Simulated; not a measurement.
# PtS2 monolayer (2H): modes against uniaxial strain along the armchair direction, normal to a, with the width clamped

Wanted: the shifts of the zone-centre modes of PtS2 monolayer (2H) with strain.

Main program and level: unnamed code; DFT PBE, scalar-relativistic, plane waves, PAW; PAW set soft_1.

### 1. Set-up

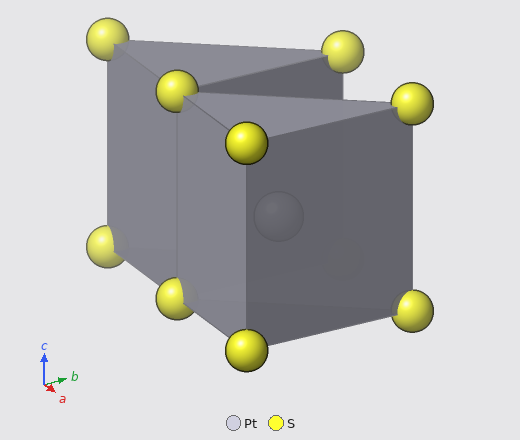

The starting structure, seen slightly off an axis (platinum light grey, sulfur yellow). 2×1×1 cells are drawn. Some periodic images of atoms are drawn too.

The cell holds 3 atoms: 1 Pt and 2 S. Its edges and angles: a = 3.520 Å, b = 3.520 Å, c = 30.000 Å, α = 90.0°, β = 90.0°, γ = 120.0°. Vacuum lies along c. The height across the vacuum is the one that the program set for its solve, not the one typed.

### 2. A rough relaxation first

A rough relaxation comes first, because large forces or stress need no tight tolerances yet. The program lengthens the typed cell of 20.0 Å along the normal to 30.0 Å, as its cut-off of the electrostatics needs, and moves no atom.

The input, input.yaml:

```yaml
crystal:
  lattice:
    - [3.52, 0.0, 0.0]
    - [-1.76, 3.04841, 0.0]
    - [0.0, 0.0, 20.0]
  atoms:
    - { symbol: Pt, position: [0.333333, 0.666667, 0.5] }
    - { symbol: S, position: [0.666667, 0.333333, 0.5775] }
    - { symbol: S, position: [0.666667, 0.333333, 0.4225] }
  periodic: [true, true, false]
kpoints:
  mp_grid: { grid: [6, 6, 1] }
hamiltonian:
  xc: pbe
  pseudopotentials: { kind: paw, paw: { folder: soft_1 } }
scf:
  occupations: { method: gaussian, width: 0.1 }
output:
  forces: true
  stress: true
  eigenvalues: true
relax:
  adjacent_minimum: "off"
  f_tol: 0.05
  max_steps: 80
  cell: { stress_2d_tol: 0.02 }
```

Started as:

```sh
$ dft run input.yaml --threads 4 --pin off --max-ram 16384MiB --backend cpu --events-out ev --progress --plain --runs-dir out
```

Numbers of over 12 decimals in the logs are rounded to 6 here.

Log:

```text
[...]
F+E_penalty+E_count = -14328.15393031 eV   max|allowed force component| = 1.195e-3 eV/Å   (the final SCF, on the basis selected at the relaxed cell)
  cell:  # Å, volume = 311.5976 Å³
    - [3.463148, 0.0, 0.0]
    - [-1.731574, 2.999174, 0.0]
    - [0.0, 0.0, 30.0]
  atoms:
    - { symbol: Pt, position: [0.333333, 0.666667, 0.333333] }
    - { symbol: S, position: [0.666667, 0.333333, 0.380305] }
    - { symbol: S, position: [0.666667, 0.333333, 0.286362] }
[key lines of the parts left out:]
SCF converged after 7 iterations
Free energy (F): -14328.153930 eV
Fermi energy:    -5.311540 eV
P = ½ c Tr σ = 0.0099 N/m
```

Wall time 9.1 s (4 threads of Arm Neoverse V1, shared host); peak memory 0.54 GiB.

The steps of the relaxation:

```csv
step,energy less that of the first step (eV),largest force component (eV/Å),volume (Å³)
1,0.0000,1.6179,321.91
2,-0.2916,0.4677,315.83
3,-0.3109,0.0743,314.85
4,-0.3125,0.0088,312.79
5,-0.3127,0.0009,311.60
6*,-0.3123,0.0012,311.60
```

Relaxation steps marked * repeat the geometry before them on a plane-wave basis chosen anew for their cell, so energy and pressure can jump there.

Forces are held to the 12 operations that the run works with; a distortion that breaks them can't arise in this run.

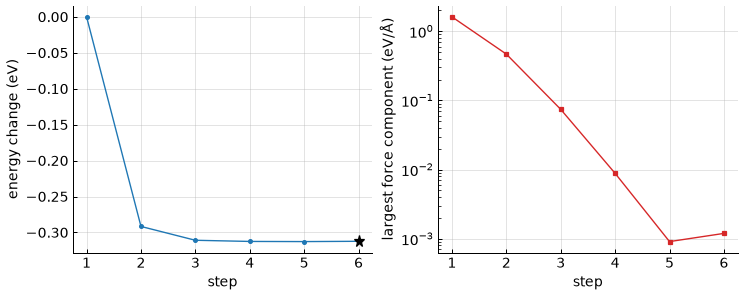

Energy and largest force along the relaxation. Stars mark steps on a basis chosen anew.

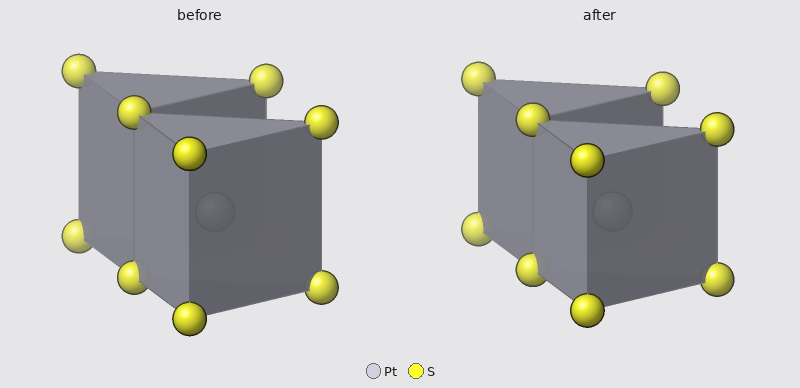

The structure before and after the relaxation, drawn at the same scale.

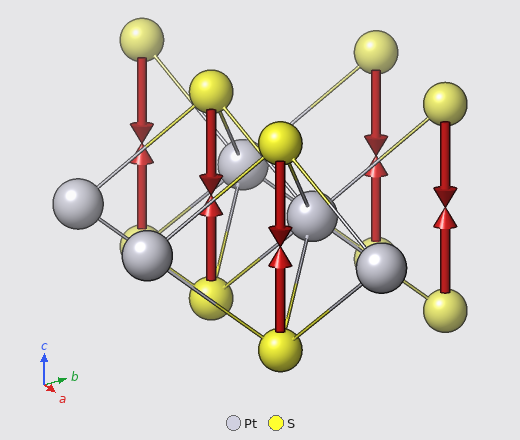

Displacements in the relaxation, exaggerated, measured against the changing cell; the longest in the cell stands for 0.14 Å. 2×1×1 cells are drawn. Some periodic images of atoms are drawn too.

```csv
cell as run,before,after,change
a (Å),3.520,3.463,-1.6 %
b (Å),3.520,3.463,-1.6 %
```

The atoms that moved most (Å, along periodic axes as changes of fractional coordinates times the final cell, across vacuum about the mean position):

```
atom     dx     dy      dz  length
  S2  0.000  0.000  -0.141   0.141
  S3  0.000  0.000   0.141   0.141
```

The relaxed structure:

```xyz
3
Lattice="3.4631 0.0000 0.0000 -1.7316 2.9992 0.0000 0.0000 0.0000 30.0000" Properties=species:S:1:pos:R:3
Pt    0.0000    1.9994   10.0000
S     1.7316    0.9997   11.4091
S     1.7316    0.9997    8.5909
```

Numbers from this step:

```yaml
gap_on_the_k_mesh: 0 eV
area_per_atom: 3.462 Å²
```

The relaxation ends with a largest force component of 0.0012 eV/Å.

### 3. Bringing the structure to rest

Harmonic phonons are second derivatives at a point where the forces vanish, and they are wanted at zero stress, so atoms and cell are relaxed first.

The input, input.yaml:

```yaml
crystal:
  lattice:
    - [3.4631482744, 0.0, 0.0]
    - [-1.7315741372, 2.9991743827, 0.0]
    - [0.0, 0.0, 30.0]
  atoms:
    - { symbol: Pt, position: [0.3333333333, 0.6666666667, 0.3333333333] }
    - { symbol: S, position: [0.6666666667, 0.3333333333, 0.3803046162] }
    - { symbol: S, position: [0.6666666667, 0.3333333333, 0.2863620505] }
  periodic: [true, true, false]
kpoints:
  mp_grid: { grid: [15, 15, 1] }
hamiltonian:
  xc: pbe
  pseudopotentials: { kind: paw, paw: { folder: soft_1 } }
scf:
  occupations: { method: gaussian, width: 0.1 }
output:
  forces: true
  stress: true
  eigenvalues: true
  write_density: true
  write_potential: true
  elf: true
  volumetric_format: npy
relax:
  adjacent_minimum: "off"
  f_tol: 0.005
  max_steps: 80
  cell: { stress_2d_tol: 0.02 }
```

Log:

```text
[...]
Crystal: 3 atoms, lattice volume = 311.598 Å³
Basis set: ecut = 420 eV, 6071 PW (Γ), exchange–correlation on 48×48×432 points (8 copies of the dense FFT grid, shifted against one another)
Bands: 19, of which v1, the nominal top of the filled ones, is band 15 counted from 1 (14 counted from 0)
Symmetry: 12 space group operations
[...]
k-points: 27 of 225 (time reversal used)
[...]
SCF iter   1: F=—  HF=-14329.177469 eV  |F-HF|=—  |Δ(HF+E_count)|=         —  Δρ=3.85e-2  dr2=6.23e0  ethr=3.10e-3  ⟨swp⟩=16.3  Hψ=5052  notcnv=0
[...]
SCF iter   8: F=-14328.151580 eV  HF=-14328.151580 eV  |F-HF|=1.84e-8  |Δ(HF+E_count)|=   7.77e-7  Δρ=2.12e-6  dr2=2.25e-8  ethr=3.33e-10  ⟨swp⟩=24.7  Hψ=6595  notcnv=0
SCF 1 converged in 8 iterations: F = -14328.151580 eV  dr2 = 2.25e-8
[...]
relax step   1: F+E_penalty+E_count = -14328.15158010 eV  Δ(F+E_penalty+E_count) = +0.000e0 eV  max|allowed force component| = 6.559e-2 eV/Å  Δτ_max = 0.0000 Å  P = +0.196 N/m  Ω = 311.598 Å³  fix = [c, alpha, beta]  reactions: c +0.000 N/m  (8 SCF iters, dr2 threshold 1.00e-7 eV, accepted)
Crystal: 3 atoms, lattice volume = 313.546 Å³
Basis set: ecut = 420 eV, 6095 PW (Γ), exchange–correlation on 48×48×432 points (8 copies of the dense FFT grid, shifted against one another)
[...]
SCF iter   5: F=-14328.153089 eV  HF=-14328.153089 eV  |F-HF|=1.79e-7  |Δ(HF+E_count)|=   2.95e-6  Δρ=4.16e-6  dr2=3.61e-8  ethr=8.96e-10  ⟨swp⟩=23.8  Hψ=6740  notcnv=0
SCF 2 converged in 5 iterations: F = -14328.153089 eV  dr2 = 3.61e-8
relax step   2: F+E_penalty+E_count = -14328.15308884 eV  Δ(F+E_penalty+E_count) = -1.509e-3 eV  max|allowed force component| = 1.536e-2 eV/Å  Δτ_max = 0.0111 Å  P = +0.145 N/m  Ω = 313.546 Å³  energy of the carried Pulay correction = -7.857e-5 eV  fix = [c, alpha, beta]  reactions: c +0.000 N/m  (5 SCF iters, dr2 threshold 2.69e-7 eV, accepted)
Crystal: 3 atoms, lattice volume = 315.246 Å³
Basis set: ecut = 420 eV, 6167 PW (Γ), exchange–correlation on 48×48×432 points (8 copies of the dense FFT grid, shifted against one another)
[...]
SCF iter   6: F=-14328.153412 eV  HF=-14328.153412 eV  |F-HF|=1.26e-8  |Δ(HF+E_count)|=   1.60e-7  Δρ=3.33e-7  dr2=2.78e-10  ethr=5.35e-11  ⟨swp⟩=11.9  Hψ=4649  notcnv=0
SCF 3 converged in 6 iterations: F = -14328.153412 eV  dr2 = 2.78e-10
relax step   3: F+E_penalty+E_count = -14328.15341173 eV  Δ(F+E_penalty+E_count) = -3.229e-4 eV  max|allowed force component| = 3.363e-3 eV/Å  Δτ_max = 0.0075 Å  P = +0.026 N/m  Ω = 315.246 Å³  energy of the carried Pulay correction = -1.467e-4 eV  fix = [c, alpha, beta]  reactions: c +0.000 N/m  (6 SCF iters, dr2 threshold 3.21e-8 eV, accepted)
[...]
relax step   4: F+E_penalty+E_count = -14328.15340949 eV  Δ(F+E_penalty+E_count) = +2.241e-6 eV  max|allowed force component| = 6.870e-4 eV/Å  Δτ_max = 0.0002 Å  P = +0.003 N/m  Ω = 315.384 Å³  energy of the carried Pulay correction = -1.523e-4 eV  fix = [c, alpha, beta]  reactions: c +0.000 N/m  (5 SCF iters, dr2 threshold 1.05e-9 eV, accepted)
[...]
SCF iter   6: F=-14328.153563 eV  HF=-14328.153563 eV  |F-HF|=1.56e-10  |Δ(HF+E_count)|=  8.33e-10  Δρ=1.99e-8  dr2=1.82e-12  ethr=1.00e-12  ⟨swp⟩=15.4  Hψ=4544  notcnv=0
SCF 5 converged in 6 iterations: F = -14328.153563 eV  dr2 = 1.82e-12
relax step   5: F+E_penalty+E_count = -14328.15356292 eV  Δ(F+E_penalty+E_count) = -1.534e-4 eV  max|allowed force component| = 5.624e-4 eV/Å  Δτ_max = 0.0000 Å  P = +0.003 N/m  Ω = 315.384 Å³  fix = [c, alpha, beta]  reactions: c +0.000 N/m  stress off target by 2.94e-3 N/m on what of the cell is left free  SCF on the basis re-selected at this cell (its energy is not comparable with the rows above)  (6 SCF iters)
basis re-selected at this cell: Δ(F+E_penalty+E_count) = -1.534e-4 eV, ΔP = -0.000 N/m vs the last step (what re-selecting the basis moved, of the pressure what is left beyond the Pulay correction that the steps carried, after the strain that the cell walked since its last selection, with what the two solves' SCF thresholds leave and, on support functions, any second-order correction that the steps lacked; it is no m [...]
SCF converged after 6 iterations
Free energy (F): -14328.153563 eV
[...]
Internal energy: -14328.140979 eV  (E = F + TS)
E sigma→0 (E₀):  -14328.147271 eV
Entropy (-TS):   -0.012584 eV (-4.195 meV/atom)
Fermi energy:    -5.207573 eV
[...]
--- Forces (eV/Å), atoms counted from 1 ---
  atom   1  Pt    -0.00000000     0.00000000     0.00000000
  atom   2  S     -0.00000000    -0.00000000     0.00056235
  atom   3  S     -0.00000000    -0.00000000    -0.00056235
  max |Σ_I F_I| component: 1.16e-16 eV/Å
--- 2D stress c σ (N/m, compression-positive) ---
        0.002944      -0.000000       0.000000
       -0.000000       0.002944       0.000000
        0.000000       0.000000       0.000000
  P = ½ c Tr σ = 0.0029 N/m
--- Band table (eV; the first three rows and the last of 27) ---
  k-point 0: bands = [... 11 lower, -7.5564, -6.7939, -4.8948, -4.8948, -4.5087, -4.5087, -2.1680, -0.4504]
  k-point 1: bands = [... 11 lower, -7.6187, -6.7438, -5.0260, -4.8364, -4.6851, -4.6039, -1.9063, -0.3818]
  k-point 2: bands = [... 11 lower, -7.8063, -6.6699, -5.2750, -5.0611, -4.8656, -4.6787, -1.3053, -0.1843]
  k-point 26: bands = [... 11 lower, -8.6796, -8.5146, -8.2484, -5.7980, -4.4616, -4.0507, -0.1742, 0.1697]
--- Relaxed structure (4 steps of the walk, 4 accepted, 1 SCFs on fresh bases) ---
[...]
cell:  # Å, volume = 315.3843 Å³
    - [3.484128, 0, 0.0]
    - [-1.742064, 3.017343, 0.0]
    - [0.0, 0.0, 30.0]
  atoms:
    - { symbol: Pt, position: [0.333333, 0.666667, 0.333333] }
    - { symbol: S, position: [0.666667, 0.333333, 0.379677] }
    - { symbol: S, position: [0.666667, 0.333333, 0.286989] }
```

The job ended after 28 s (4 threads; peak memory 0.63 GiB).

Relaxation path:

```
step  energy less that of the first step (eV)  largest force component (eV/Å)  volume (Å³)
   1                                   0.0000                          0.0656       311.60
   2                                  -0.0015                          0.0154       313.55
   3                                  -0.0018                          0.0034       315.25
   4                                  -0.0018                          0.0007       315.38
  5*                                  -0.0020                          0.0006       315.38
```

Relaxation steps marked * repeat the geometry before them on a plane-wave basis chosen anew for their cell, so energy and pressure can jump there.

The run keeps the 12 symmetry operations that it works with, so distortions that break them were not tested.

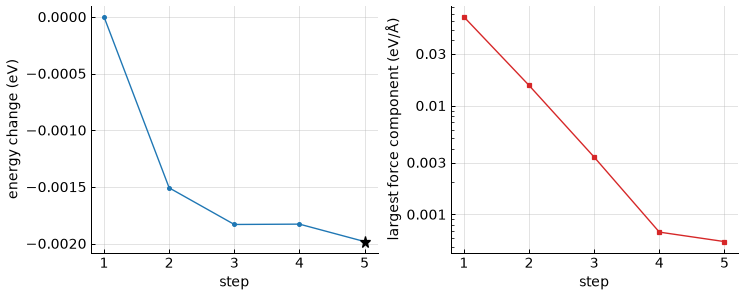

Energy and largest force along the relaxation. Stars mark steps on a basis chosen anew.

```csv
cell as run,before,after,change
a (Å),3.463,3.484,+0.6 %
b (Å),3.463,3.484,+0.6 %
```

The atoms that moved most (Å, along periodic axes as changes of fractional coordinates times the final cell, across vacuum about the mean position):

```
atom     dx     dy      dz  length
  S2  0.000  0.000  -0.019   0.019
  S3  0.000  0.000   0.019   0.019
```

The relaxed structure:

```
Pt S
1.0
     3.48413    0.00000    0.00000
    -1.74206    3.01734    0.00000
     0.00000    0.00000   30.00000
Pt S
1 2
Direct
  0.33333 0.66667 0.33333
  0.66667 0.33333 0.37968
  0.66667 0.33333 0.28699
```

This step gave:

```
area per atom : 3.504 Å²
```

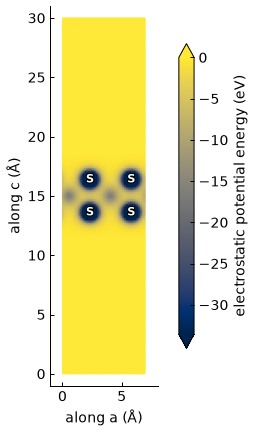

Electrostatic potential energy in the ac plane at fractional y = 0.333, with atoms of S within 0.2 Å of it. With pseudopotentials it is smooth inside the atoms' cores, unlike the true potential.

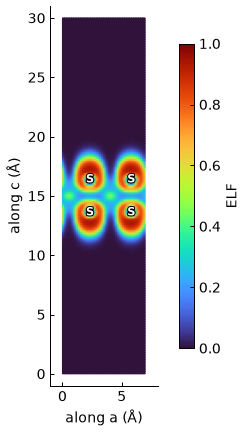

ELF in the ac plane at fractional y = 0.333, with atoms of S within 0.2 Å of it. It is the smooth field of the valence electrons, not physical close to the nuclei.

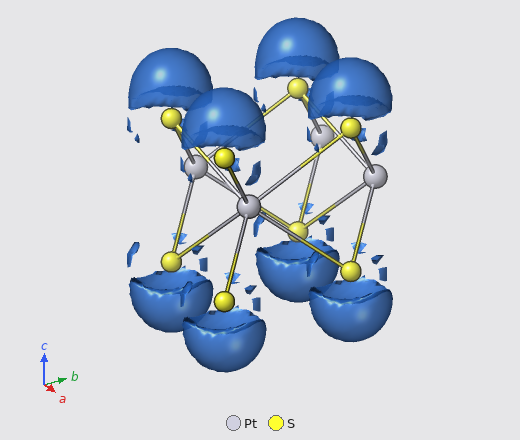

Surface of ELF = 0.85. 2×2×1 cells are drawn.

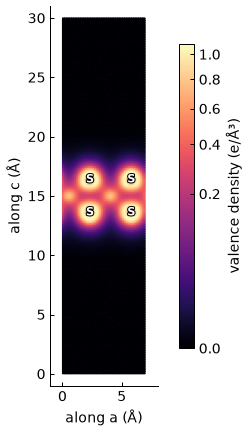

Valence density in the ac plane at fractional y = 0.333, with atoms of S within 0.2 Å of it. It is the smooth field of the valence electrons, not physical close to the nuclei. The colour scale is stretched toward low values.

The cell grew by 0.6 % in its periodic edges. From the first step to the last the energy fell by 0.002 eV, across changes of basis, and the largest move was 0.019 Å (S2 and 1 other atom alike).

### 4. Tight relaxation

Phonons need small forces and stress, so the relaxation is finished with tight tolerances on 15×15×1 k points.

input.yaml, the sections that differ from step 3:

```yaml
crystal:
  lattice:
    - [3.4841280649, 0.0, 0.0]
    - [-1.7420640325, 3.0173434143, 0.0]
    - [0.0, 0.0, 30.0]
  atoms:
    - { symbol: Pt, position: [0.3333333333, 0.6666666667, 0.3333333333] }
    - { symbol: S, position: [0.6666666667, 0.3333333333, 0.3796772318] }
    - { symbol: S, position: [0.6666666667, 0.3333333333, 0.2869894349] }
  periodic: [true, true, false]
scf:
  occupations: { method: methfessel_paxton, width: 0.2 }
relax:
  adjacent_minimum: "off"
  f_tol: 0.001
  max_steps: 60
  cell: { stress_2d_tol: 0.002 }
# kpoints, hamiltonian, output: as in step 3
```

Log:

```text
[...]
Crystal: 3 atoms, lattice volume = 315.384 Å³
Basis set: ecut = 420 eV, 6167 PW (Γ), exchange–correlation on 48×48×432 points (8 copies of the dense FFT grid, shifted against one another)
Bands: 19, of which v1, the nominal top of the filled ones, is band 15 counted from 1 (14 counted from 0)
Symmetry: 12 space group operations
[...]
--- Relaxed structure (4 steps of the walk, 4 accepted, 1 SCFs on fresh bases) ---
[...]
cell:  # Å, volume = 315.5855 Å³
    - [3.485239, 2.8876720881560085e-11, 0.0]
    - [-1.742619, 3.018305, 0.0]
    - [0.0, 0.0, 30.0]
  atoms:
    - { symbol: Pt, position: [0.333333, 0.666667, 0.333333] }
    - { symbol: S, position: [0.666667, 0.333333, 0.379636] }
    - { symbol: S, position: [0.666667, 0.333333, 0.287031] }
[key lines of the parts left out:]
SCF converged after 7 iterations
Free energy (F): -14328.148131 eV
Fermi energy:    -5.193975 eV
P = ½ c Tr σ = 0.0005 N/m
```

The job ended after 27 s (4 threads; peak memory 0.64 GiB).

Little changed from the start: no atom moved by 0.005 Å and no cell edge by 0.1 %.

Numbers from this step:

- area per atom: 3.507 Å²

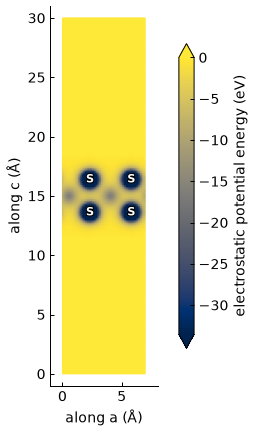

Electrostatic potential energy in the ac plane at fractional y = 0.333, with atoms of S within 0.2 Å of it. With pseudopotentials it is smooth inside the atoms' cores, unlike the true potential.

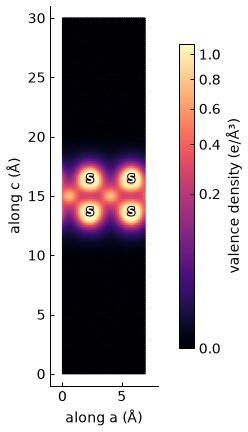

Valence density in the ac plane at fractional y = 0.333, with atoms of S within 0.2 Å of it. It is the smooth field of the valence electrons, not physical close to the nuclei. The colour scale is stretched toward low values.

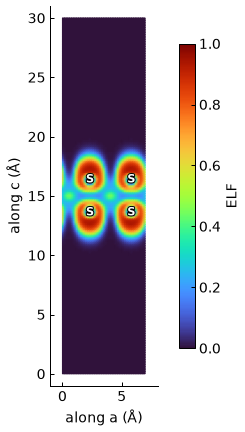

ELF in the ac plane at fractional y = 0.333, with atoms of S within 0.2 Å of it. It is the smooth field of the valence electrons, not physical close to the nuclei.

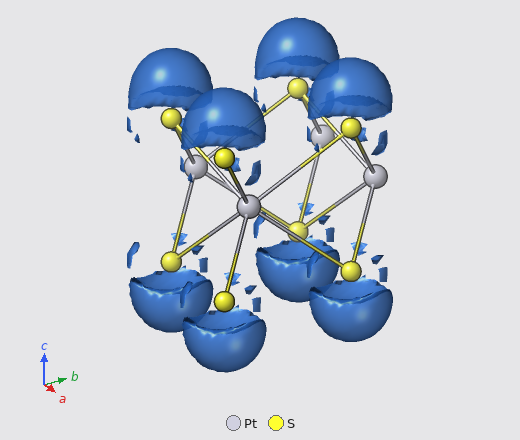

Surface of ELF = 0.85. 2×2×1 cells are drawn.

The largest force component left is 0.098 meV/Å, within the tolerances set.

(Continued in part 2 of 2.)

[Logs are printed without paths, hosts, clocks, repeated set-up lines and the standing remarks that a program may print on its own settings, such as how far it seeks lower states.]

[Hosts, paths, dates, database ids (printed as entryN), source tags and the programs' standing remarks are cut or masked in the printed files.]
